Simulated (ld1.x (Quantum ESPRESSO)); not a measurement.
# Tb: generating and testing a PAW potential

Aim: build the potential from the settings below, then test how well it stands in for the atom: other configurations, scattering, ghost states and the plane-wave cutoff that it needs.

Method: ld1.x (Quantum ESPRESSO) 7.5, PBEsol, scalar-relativistic.

## Step 1: Starting point

Typed settings, in words:

| Property | Result |
| --- | --- |
| element | terbium (Tb, Z = 65) |
| type | PAW |
| frozen core | [Kr] |
| valence charge | 29 |
| reference configuration | 4d10 4f9 5s2 5p6 5d0 6s1.75 6p0.25 |
| partial waves | 5s (bound): rcut 1.95, rcutus 2.25 bohr; 6s (bound): rcut 1.95, rcutus 2.25 bohr; 5p (bound): rcut 2.10, rcutus 2.35 bohr; 6p (bound): rcut 2.10, rcutus 2.35 bohr; 4d (bound): rcut 1.10, rcutus 1.15 bohr; 5d (bound, empty): rcut 1.10, rcutus 1.15 bohr; 4f (bound): rcut 0.85, rcutus 1.00 bohr; 4f channel at 0.05 Ry: rcut 0.85, rcutus 1.00 bohr |
| local potential | all-electron potential smoothed inside 1.05 bohr (lloc = -2) |
| core correction | a·sin(br)/r model core, default radius (core density twice the valence density) |
| augmentation charge | PSQ, inside the norm-conserving radii |

## Step 2: The generation run

Contents of Tb.in:

```
 &input
   title='Tb', zed=65., rel=1, dft='PBESOL', iswitch=3,
   config='[Xe] 4f9 5d0 6s1.75 6p0.25',
   nld=4, rlderiv=2.55, eminld=-13.0, emaxld=5.0, deld=0.04
 /
 &inputp
   pseudotype=3, lpaw=.true., tm=.true., lloc=-2, rcloc=1.05,
   nlcc=.true.,
   which_augfun='PSQ', rmatch_augfun_nc=.true.,
   file_pseudopw='Tb.UPF', file_wfcaegen='ae.wfc', file_wfcncgen='nc.wfc', file_beta='beta', file_chi='chi', file_wfcusgen='us.wfc'
 /
8
5S  1  0   2.00   0.00  1.95  2.25  0.0
6S  2  0   1.75   0.00  1.95  2.25  0.0
5P  2  1   6.00   0.00  2.10  2.35  0.0
6P  3  1   0.25   0.00  2.10  2.35  0.0
4D  3  2  10.00   0.00  1.10  1.15  0.0
5D  4  2   0.00   0.00  1.10  1.15  0.0
4F  4  3   9.00   0.00  0.85  1.00  0.0
4F  4  3   0.00   0.05  0.85  1.00  0.0
 &test
   configts(1)='4d10 4f9 5s2 5p6 5d0 6s1.75 6p0.25'
 /
```

Launch:

```
$ ld1.x < Tb.in > Tb.out
```

The output, Tb.out (without the banner and most projector matrices):

```text
     Program LD1 v.7.5
     --------------------------- All-electron run ----------------------------

     Tb
     scalar relativistic calculation

     atomic number is 65.00
     dft =PBESOL   lsd =0 sic =0 latt =0  beta=0.20 tr2=1.0E-14
     Exchange-correlation= PBESOL
                           (   1   4  10   8   0   0   0)
     mesh =1263 r(mesh) =  99.54529 a.u. xmin = -7.00 dx = 0.01250
     1 Ry =  13.60569312 eV, c = 137.03599908

     n l     nl                  e(Ry)          e(Ha)          e(eV)
     1 0     1S 1( 2.00)     -3810.2618     -1905.1309    -51841.2522
     2 0     2S 1( 2.00)      -631.6629      -315.8315     -8594.2120
     2 1     2P 1( 6.00)      -561.3344      -280.6672     -7637.3430
     3 0     3S 1( 2.00)      -140.1026       -70.0513     -1906.1935
     3 1     3P 1( 6.00)      -118.4182       -59.2091     -1611.1612
     4 0     4S 1( 2.00)       -27.7494       -13.8747      -377.5495
     4 1     4P 1( 6.00)       -20.6102       -10.3051      -280.4166
     3 2     3D 1(10.00)       -90.1606       -45.0803     -1226.6978
     5 0     5S 1( 2.00)        -3.5204        -1.7602       -47.8977
     5 1     5P 1( 6.00)        -1.8541        -0.9271       -25.2270
     4 2     4D 1(10.00)       -10.8161        -5.4081      -147.1610
     4 3     4F 1( 9.00)        -0.2524        -0.1262        -3.4347
     5 2     5D 1( 0.00)        -0.1165        -0.0583        -1.5853
     6 0     6S 1( 1.75)        -0.2890        -0.1445        -3.9315
     6 1     6P 1( 0.25)        -0.0977        -0.0489        -1.3297

     final scf error:  5.5E-15 reached in  33 iterations

     Etot =  -23409.982397 Ry,  -11704.991198 Ha, -318509.036505 eV

     Ekin =   25196.509903 Ry,   12598.254952 Ha,  342815.981515 eV
     Encl =  -57219.532958 Ry,  -28609.766479 Ha, -778511.406073 eV
     Eh   =    9116.875886 Ry,    4558.437943 Ha,  124041.415552 eV
     Exc  =    -503.835228 Ry,    -251.917614 Ha,   -6855.027499 eV

     normalization and overlap integrals

     s(1S/1S) =  1.000000  <r> =   0.0215  <r2> =    0.0006  r(max) =   0.0136
     s(2S/2S) =  1.000000  <r> =   0.0915  <r2> =    0.0099  r(max) =   0.0772
     s(2P/2P) =  1.000000  <r> =   0.0809  <r2> =    0.0080  r(max) =   0.0632
     s(3S/3S) =  1.000000  <r> =   0.2395  <r2> =    0.0655  r(max) =   0.2205
     s(3P/3P) =  1.000000  <r> =   0.2382  <r2> =    0.0657  r(max) =   0.2150
     s(4S/4S) =  1.000000  <r> =   0.5416  <r2> =    0.3311  r(max) =   0.5031
     s(4P/4P) =  1.000000  <r> =   0.5738  <r2> =    0.3746  r(max) =   0.5289
     s(3D/3D) =  1.000000  <r> =   0.2166  <r2> =    0.0551  r(max) =   0.1761
     s(5S/5S) =  1.000000  <r> =   1.3262  <r2> =    1.9818  r(max) =   1.1772
     s(5P/5P) =  1.000000  <r> =   1.5724  <r2> =    2.8195  r(max) =   1.3507
     s(4D/4D) =  1.000000  <r> =   0.6240  <r2> =    0.4521  r(max) =   0.5491
     s(4F/4F) =  1.000000  <r> =   0.9087  <r2> =    1.1577  r(max) =   0.5561
     s(5D/5D) =  1.000000  <r> =   3.3497  <r2> =   14.3449  r(max) =   2.1183
     s(6S/6S) =  1.000000  <r> =   4.1238  <r2> =   19.3550  r(max) =   3.4925
     s(6P/6P) =  1.000000  <r> =   5.8544  <r2> =   39.6055  r(max) =   4.7737

     ------------------------ End of All-electron run ------------------------

     --------------------- Generating PAW atomic setup --------------------

      Generating local potential from pseudized AE potential:
      Matching radius rcloc =   1.0500
      Enforcing V''(0)=0 (lloc=-2)

      Local pseudo, rcloc= 1.052 Estimated cut-off energy=    28.65 Ry

      Computing core charge for nlcc:

       r > 0.36 : true rho core
       r < 0.36 : rho core = a sin(br)/r    a= 126.87  b=   6.86

      Integrated core pseudo-charge :  15.44
      Wfc-us  5S rcutus= 2.227  Estimated cut-off energy=    11.23 Ry
      Wfc-us  6S rcutus= 2.227  Estimated cut-off energy=    22.74 Ry
      Wfc-us  5P rcutus= 2.341  Estimated cut-off energy=    15.38 Ry
      Wfc-us  6P rcutus= 2.341  Estimated cut-off energy=    27.80 Ry
      Wfc-us  4D rcutus= 1.163  Estimated cut-off energy=    91.96 Ry
      Wfc-us  5D rcutus= 1.163  Estimated cut-off energy=    74.48 Ry
      Wfc-us  4F rcutus= 1.001  Estimated cut-off energy=   156.53 Ry
      Wfc-us  4F rcutus= 1.001  Estimated cut-off energy=   158.17 Ry

     Required augmentation: PSQ   radius:    2.350000

     Q pseudized with Bessel functions
     Expected ecutrho=     825.5537 due to l1=  3   l2=  3

     Estimated PAW energy =-1272.723144 Ryd

     The PAW screened D coefficients
    11.63397     6.57337     0.00000     0.00000     0.00000     0.00000
     0.00000     0.00000
     6.57337     3.43883     0.00000     0.00000     0.00000     0.00000
     0.00000     0.00000
     0.00000     0.00000     2.09699     1.13143     0.00000     0.00000
     0.00000     0.00000
     0.00000     0.00000     1.13143     0.45637     0.00000     0.00000
     0.00000     0.00000
     0.00000     0.00000     0.00000     0.00000   -11.02422    -0.88151
     0.00000     0.00000
     0.00000     0.00000     0.00000     0.00000    -0.88151     0.08215
     0.00000     0.00000
     0.00000     0.00000     0.00000     0.00000     0.00000     0.00000
    -5.14486    -3.09088
     0.00000     0.00000     0.00000     0.00000     0.00000     0.00000
    -3.09088    -1.85614

     The PAW descreened D coefficients (US)
     4.90041     1.30930     0.00000     0.00000     0.00000     0.00000
     0.00000     0.00000
     1.30930     0.81882     0.00000     0.00000     0.00000     0.00000
     0.00000     0.00000
     0.00000     0.00000     2.75196     0.12353     0.00000     0.00000
     0.00000     0.00000
     0.00000     0.00000     0.12353    -0.57849     0.00000     0.00000
     0.00000     0.00000
     0.00000     0.00000     0.00000     0.00000     5.53639     2.01260
     0.00000     0.00000
     0.00000     0.00000     0.00000     0.00000     2.01260     0.62021
     0.00000     0.00000
     0.00000     0.00000     0.00000     0.00000     0.00000     0.00000
     2.69218     1.77872
     0.00000     0.00000     0.00000     0.00000     0.00000     0.00000
     1.77872     1.16337

     ------------------- End of pseudopotential generation -------------------

     [... the all-electron block is printed once more ...]


     Computing logarithmic derivative in   2.53928
     Computing logarithmic derivative in   2.53928
     Computing the partial wave expansion
     R is outside the sphere for l=    0 j= 0.00
     R is outside the sphere for l=    0 j= 0.00
     R is outside the sphere for l=    1 j= 0.00
     R is outside the sphere for l=    1 j= 0.00
     R is outside the sphere for l=    2 j= 0.00
     R is outside the sphere for l=    2 j= 0.00
     R is outside the sphere for l=    3 j= 0.00
     R is outside the sphere for l=    3 j= 0.00

     ---------------------- Testing the pseudopotential ----------------------

     Tb
     scalar relativistic calculation

     atomic number is 65.00   valence charge is 29.00
     dft = SLA  PW   PSX  PSC   lsd =0 sic =0 latt =0  beta=0.20 tr2=1.0E-14
     mesh =1263 r(mesh) =  99.54529 xmin = -7.00 dx = 0.01250

     n l     nl             e AE (Ry)        e PS (Ry)    De AE-PS (Ry)
     3 2     4D   1(10.00)      -10.81613      -10.81614        0.00000
     4 3     4F   1( 9.00)       -0.25244       -0.25247        0.00003
     1 0     5S   1( 2.00)       -3.52042       -3.52050        0.00009
     2 1     5P   1( 6.00)       -1.85415       -1.85424        0.00009
     4 2     5D   1( 0.00)       -0.11651       -0.11652        0.00001
     2 0     6S   1( 1.75)       -0.28896       -0.28899        0.00003
     3 1     6P   1( 0.25)       -0.09773       -0.09775        0.00002

     eps = 9.0E-15  iter = 12

     Etot =  -23409.982397 Ry,  -11704.991198 Ha, -318509.036505 eV
     Etotps = -1272.722870 Ry,    -636.361435 Ha,  -17316.276800 eV

     Ekin =    1217.197782 Ry,     608.598891 Ha,   16560.819485 eV
     Encl =   -2724.311715 Ry,   -1362.155858 Ha,  -37066.149167 eV
     Ehrt =     738.226458 Ry,     369.113229 Ha,   10044.082646 eV
     Ecxc =    -503.835395 Ry,    -251.917697 Ha,   -6855.029765 eV
     (Ecc =     -59.028531 Ry,     -29.514266 Ha,    -803.124081 eV)

     ---------------------- End of pseudopotential test ----------------------
```

It took 3.4 s on 1 thread of Neoverse-V1, shared host. (Generation and the later configuration tests together.)

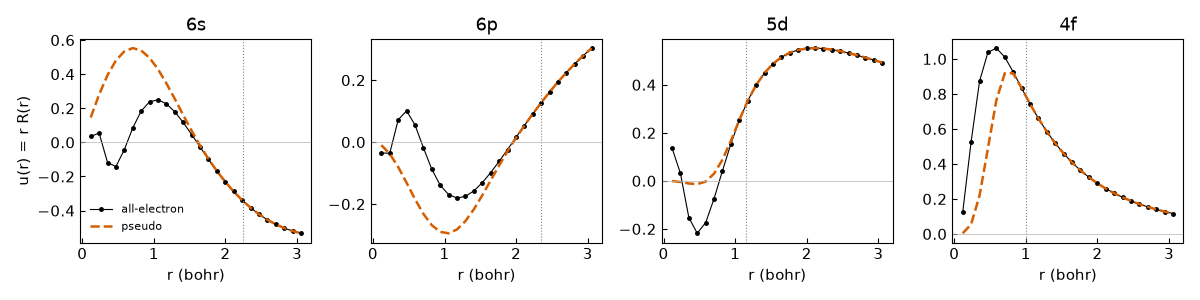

Bound waves of the atom and their pseudo partners (6s, 6p, 5d, 4f), with the matching radii dotted. The curves join 26 sampled radii, too few to resolve the innermost nodes.

## Step 3: Testing the new file in other configurations

Contents of Tb.test.in:

```
 &input
   title='Tb', zed=65., rel=1, dft='PBESOL', iswitch=2,
   config='[Xe] 4f9 5d0 6s1.75 6p0.25'
 /
 &test
   file_pseudo='Tb.UPF', nconf=8,
   configts(1)='4d10 4f9 5s2 5p6 5d0 6s1.75 6p0.25',
   configts(2)='4d10 4f9 5s2 5p6 5d0 6s2 6p0',
   configts(3)='4d10 4f9 5s2 5p6 5d0 6s1 6p0',
   configts(4)='4d10 4f9 5s2 5p6 5d0 6s0 6p0',
   configts(5)='4d10 4f9 5s2 5p6 5d0 6s1 6p1',
   configts(6)='4d10 4f8 5s2 5p6 5d1 6s1 6p0',
   configts(7)='4d9 4f9 5s2 5p6 5d0 6s2 6p0',
   configts(8)='4d10 4f9 5s2 5p6 5d0 6s0 6p1'
 /
```

Launch:

```
$ ld1.x < Tb.test.in > Tb.test.out
```

Tb.test.out, the pseudopotential blocks, each with the warnings that came before it:

```text
     ---------------------- Testing the pseudopotential ----------------------

     Tb
     scalar relativistic calculation

     atomic number is 65.00   valence charge is 29.00
     dft =SLA  PW   PSX  PSC   lsd =0 sic =0 latt =0  beta=0.20 tr2=1.0E-14
     mesh =1263 r(mesh) =  99.54529 xmin = -7.00 dx = 0.01250

     n l     nl             e AE (Ry)        e PS (Ry)    De AE-PS (Ry)
     3 2     4D   1(10.00)      -10.81613      -10.81614        0.00000
     4 3     4F   1( 9.00)       -0.25244       -0.25247        0.00003
     1 0     5S   1( 2.00)       -3.52042       -3.52050        0.00009
     2 1     5P   1( 6.00)       -1.85415       -1.85424        0.00009
     4 2     5D   1( 0.00)       -0.11651       -0.11652        0.00001
     2 0     6S   1( 1.75)       -0.28896       -0.28899        0.00003
     3 1     6P   1( 0.25)       -0.09773       -0.09775        0.00002

     eps = 2.8E-15  iter = 12

     Etot =  -23409.982397 Ry,  -11704.991198 Ha, -318509.036505 eV
     Etotps = -1272.722871 Ry,    -636.361435 Ha,  -17316.276810 eV

     Ekin =    1217.197781 Ry,     608.598890 Ha,   16560.819474 eV
     Encl =   -2724.311715 Ry,   -1362.155857 Ha,  -37066.149164 eV
     Ehrt =     738.226458 Ry,     369.113229 Ha,   10044.082644 eV
     Ecxc =    -503.835395 Ry,    -251.917697 Ha,   -6855.029764 eV
     (Ecc =     -59.028531 Ry,     -29.514266 Ha,    -803.124081 eV)

     ---------------------- End of pseudopotential test ----------------------

     ---------------------- Testing the pseudopotential ----------------------

     Tb
     scalar relativistic calculation

     atomic number is 65.00   valence charge is 29.00
     dft =SLA  PW   PSX  PSC   lsd =0 sic =0 latt =0  beta=0.20 tr2=1.0E-14
     mesh =1263 r(mesh) =  99.54529 xmin = -7.00 dx = 0.01250

     n l     nl             e AE (Ry)        e PS (Ry)    De AE-PS (Ry)
     3 2     4D   1(10.00)      -10.78963      -10.78885       -0.00078
     4 3     4F   1( 9.00)       -0.22576       -0.22534       -0.00042
     1 0     5S   1( 2.00)       -3.49275       -3.49282        0.00007
     2 1     5P   1( 6.00)       -1.82673       -1.82682        0.00009
     4 2     5D   1( 0.00)       -0.09690       -0.09677       -0.00012
     2 0     6S   1( 2.00)       -0.27360       -0.27367        0.00008
     3 1     6P   1( 0.00)       -0.08480       -0.08476       -0.00005

     eps = 9.2E-15  iter = 19

     Etot =  -23410.029872 Ry,  -11705.014936 Ha, -318509.682433 eV
     Etotps = -1272.770347 Ry,    -636.385174 Ha,  -17316.922761 eV
     dEtot_ae =      -0.047475 Ry
     dEtot_ps =      -0.047477 Ry,   Delta E=       0.000002 Ry

     Ekin =    1217.196311 Ry,     608.598155 Ha,   16560.799476 eV
     Encl =   -2725.109841 Ry,   -1362.554921 Ha,  -37077.008226 eV
     Ehrt =     739.002173 Ry,     369.501086 Ha,   10054.636779 eV
     Ecxc =    -503.858990 Ry,    -251.929495 Ha,   -6855.350790 eV
     (Ecc =     -59.028531 Ry,     -29.514266 Ha,    -803.124081 eV)

     ---------------------- End of pseudopotential test ----------------------

     ---------------------- Testing the pseudopotential ----------------------

     Tb
     scalar relativistic calculation

     atomic number is 65.00   valence charge is 29.00
     dft =SLA  PW   PSX  PSC   lsd =0 sic =0 latt =0  beta=0.20 tr2=1.0E-14
     mesh =1263 r(mesh) =  99.54529 xmin = -7.00 dx = 0.01250

     n l     nl             e AE (Ry)        e PS (Ry)    De AE-PS (Ry)
     3 2     4D   1(10.00)      -11.25636      -11.26038        0.00402
     4 3     4F   1( 9.00)       -0.69342       -0.69525        0.00183
     1 0     5S   1( 2.00)       -3.96553       -3.96547       -0.00006
     2 1     5P   1( 6.00)       -2.29830       -2.29801       -0.00029
     4 2     5D   1( 0.00)       -0.51242       -0.51271        0.00029
     2 0     6S   1( 1.00)       -0.64166       -0.64151       -0.00015
     3 1     6P   1( 0.00)       -0.39401       -0.39414        0.00013

     eps = 9.1E-15  iter = 21

     Etot =  -23409.575763 Ry,  -11704.787881 Ha, -318503.503969 eV
     Etotps = -1272.316145 Ry,    -636.158073 Ha,  -17310.743030 eV
     dEtot_ae =       0.406634 Ry
     dEtot_ps =       0.406725 Ry,   Delta E=      -0.000091 Ry

     Ekin =    1216.754593 Ry,     608.377297 Ha,   16554.789601 eV
     Encl =   -2711.146897 Ry,   -1355.573449 Ha,  -36887.032696 eV
     Ehrt =     725.641814 Ry,     362.820907 Ha,    9872.859838 eV
     Ecxc =    -503.565655 Ry,    -251.782828 Ha,   -6851.359773 eV
     (Ecc =     -59.028531 Ry,     -29.514266 Ha,    -803.124081 eV)

     ---------------------- End of pseudopotential test ----------------------

     Warning: n=3, l=2 expected 0 nodes, found 1
     ---------------------- Testing the pseudopotential ----------------------

     Tb
     scalar relativistic calculation

     atomic number is 65.00   valence charge is 29.00
     dft =SLA  PW   PSX  PSC   lsd =0 sic =0 latt =0  beta=0.20 tr2=1.0E-14
     mesh =1263 r(mesh) =  99.54529 xmin = -7.00 dx = 0.01250

     n l     nl             e AE (Ry)        e PS (Ry)    De AE-PS (Ry)
     3 2     4D   1(10.00)      -11.80095      -11.81100        0.01005  !
     4 3     4F   1( 9.00)       -1.23856       -1.24326        0.00470
     1 0     5S   1( 2.00)       -4.51730       -4.51673       -0.00058
     2 1     5P   1( 6.00)       -2.84570       -2.84460       -0.00111
     4 2     5D   1( 0.00)       -0.99389       -0.99486        0.00097
     2 0     6S   1( 0.00)       -1.04021       -1.03908       -0.00114
     3 1     6P   1( 0.00)       -0.72765       -0.72837        0.00072

     eps = 2.4E-15  iter = 29

     Etot =  -23408.736860 Ry,  -11704.368430 Ha, -318492.090118 eV
     Etotps = -1271.477607 Ry,    -635.738803 Ha,  -17299.334127 eV
     dEtot_ae =       1.245536 Ry
     dEtot_ps =       1.245264 Ry,   Delta E=       0.000272 Ry

     Ekin =    1216.067061 Ry,     608.033530 Ha,   16545.435245 eV
     Encl =   -2694.804845 Ry,   -1347.402423 Ha,  -36664.687754 eV
     Ehrt =     710.532352 Ry,     355.266176 Ha,    9667.285129 eV
     Ecxc =    -503.272173 Ry,    -251.636087 Ha,   -6847.366748 eV
     (Ecc =     -59.028531 Ry,     -29.514266 Ha,    -803.124081 eV)

     ---------------------- End of pseudopotential test ----------------------

     ---------------------- Testing the pseudopotential ----------------------

     Tb
     scalar relativistic calculation

     atomic number is 65.00   valence charge is 29.00
     dft =SLA  PW   PSX  PSC   lsd =0 sic =0 latt =0  beta=0.20 tr2=1.0E-14
     mesh =1263 r(mesh) =  99.54529 xmin = -7.00 dx = 0.01250

     n l     nl             e AE (Ry)        e PS (Ry)    De AE-PS (Ry)
     3 2     4D   1(10.00)      -10.89175      -10.89344        0.00168
     4 3     4F   1( 9.00)       -0.32858       -0.32953        0.00095
     1 0     5S   1( 2.00)       -3.59949       -3.59927       -0.00022
     2 1     5P   1( 6.00)       -1.93230       -1.93206       -0.00024
     4 2     5D   1( 0.00)       -0.17156       -0.17175        0.00019
     2 0     6S   1( 1.00)       -0.33002       -0.32966       -0.00036
     3 1     6P   1( 1.00)       -0.13144       -0.13155        0.00011

     eps = 3.6E-15  iter = 22

     Etot =  -23409.836245 Ry,  -11704.918123 Ha, -318507.048011 eV
     Etotps = -1272.576919 Ry,    -636.288460 Ha,  -17314.291037 eV
     dEtot_ae =       0.146152 Ry
     dEtot_ps =       0.145952 Ry,   Delta E=       0.000200 Ry

     Ekin =    1217.223236 Ry,     608.611618 Ha,   16561.165811 eV
     Encl =   -2722.058823 Ry,   -1361.029411 Ha,  -37035.497004 eV
     Ehrt =     736.036490 Ry,     368.018245 Ha,   10014.286607 eV
     Ecxc =    -503.777822 Ry,    -251.888911 Ha,   -6854.246451 eV
     (Ecc =     -59.028531 Ry,     -29.514266 Ha,    -803.124081 eV)

     ---------------------- End of pseudopotential test ----------------------
```

3 tests gave no usable energy difference (4d10 4f8 5s2 5p6 5d1 6s1 6p0; 4d9 4f9 5s2 5p6 5d0 6s2 6p0; 4d10 4f9 5s2 5p6 5d0 6s0 6p1); the test run stopped with "negative rho".

The tests as a table, with energies relative to 4d10 4f9 5s2 5p6 5d0 6s1.75 6p0.25. A star marks tests that logged a warning.

```tsv
valence configuration	charge	ΔE all-electron (eV)	error AE − PS (meV)
4d10 4f9 5s2 5p6 5d0 6s2 6p0	0	-0.646	0.0
4d10 4f9 5s2 5p6 5d0 6s1 6p0	+1	5.533	-1.2
4d10 4f9 5s2 5p6 5d0 6s0 6p0 *	+2	16.946	+3.7
4d10 4f9 5s2 5p6 5d0 6s1 6p1	0	1.988	+2.7
```

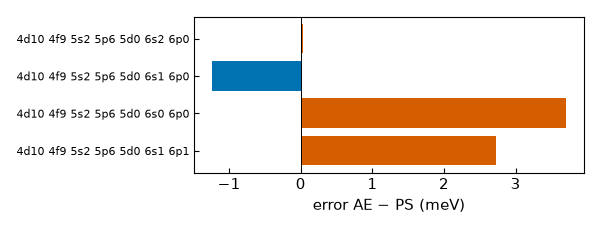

Error of the potential in each test configuration.

## Step 4: Logarithmic derivatives

Taken from the files of the generation run. The phase is arctan(r·u′/u) with u = r·R, unwrapped, with energies in Ry. A pole is an energy at which the radial function vanishes at the test radius. The pseudo phase is shifted by a multiple of π to meet the all-electron one at the reference energy. Levels narrower than the energy grid can be missing from the poles. Left out: p, where the overlap operator is not positive , so their phases aren't trusted. The last column is the largest difference on the grid between −1 and +1 Ry.

```tsv
channel	radius (bohr)	reference (Ry)	poles AE	poles PS	window around the reference with phases within 0.05 rad (Ry)	largest difference near zero (rad)
s	2.54	-0.29	-3.36, 4.50	-3.36, -2.78, 4.76	above -2.8	0.013
d	2.54	-0.12	-10.82, 1.31	-10.82, 1.31	below 4.5	0.000
f	2.54	-0.25	-0.18, 4.76	-0.18, 4.75	the whole range	0.000
```

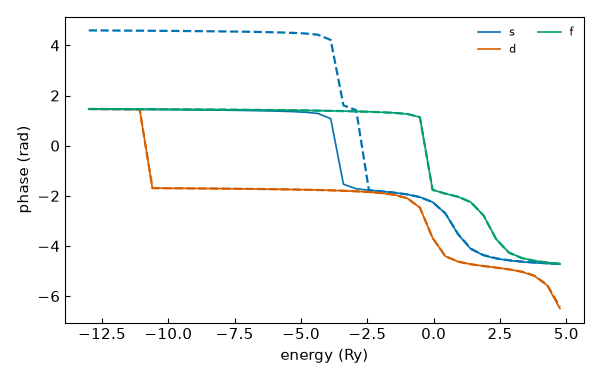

All-electron (solid) and pseudo (dashed) phases against energy.

## Step 5: Cutoff and ghost test in a Bessel basis

This step uses the generator's waves and projectors in a separate script. Basis: spherical Bessel functions vanishing at 20 bohr, q² up to the cutoff; potential fixed at the reference.

No cutoffs are read. The overlap operator is not positive in p (lowest eigenvalue -0.142), so the test is not defined there. Ghost test: ghost state, bound below the all-electron valence or empty levels of the same l: s at -38.0 eV (p not tested).

## Step 6: Results

| quantity | value |
| --- | --- |
| cutoffs | not determined |
| bound ghosts | s at -38.01 eV |
| largest test error (AE − PS) | +3.7 meV, for 4d10 4f9 5s2 5p6 5d0 6s0 6p0 (this test logged a warning) (3 tests unsolved) |
| largest phase difference near zero energy, channels read | 0.013 rad |
| lowest eigenvalue of the overlap (Bessel basis) | -0.142 (p) |
| density cutoff estimated by the generator | 826 Ry |

In words: It has a bound ghost (s), a state that the atom doesn't have, and that rules the file out. The overlap operator is not positive definite in p, so a plane-wave run would break down once the basis is large enough. The worst unpolarised test, 4d10 4f9 5s2 5p6 5d0 6s0 6p0, is off by 3.7 meV on 16.9 eV; by total energies transferability rates as very good where solved. Atomic tests can pass in spite of a ghost, since they solve only for the levels asked. The test run broke off, so later configurations gave nothing; the verdict rests on few tests. No cutoffs are read. Near zero energy the phases of the channels with partial waves that could be evaluated agree within 0.013 rad. The pseudo curves have a pole with no partner nearby in the atom's: s at -2.78 Ry. All of this concerns the isolated atom, not yet a solid.
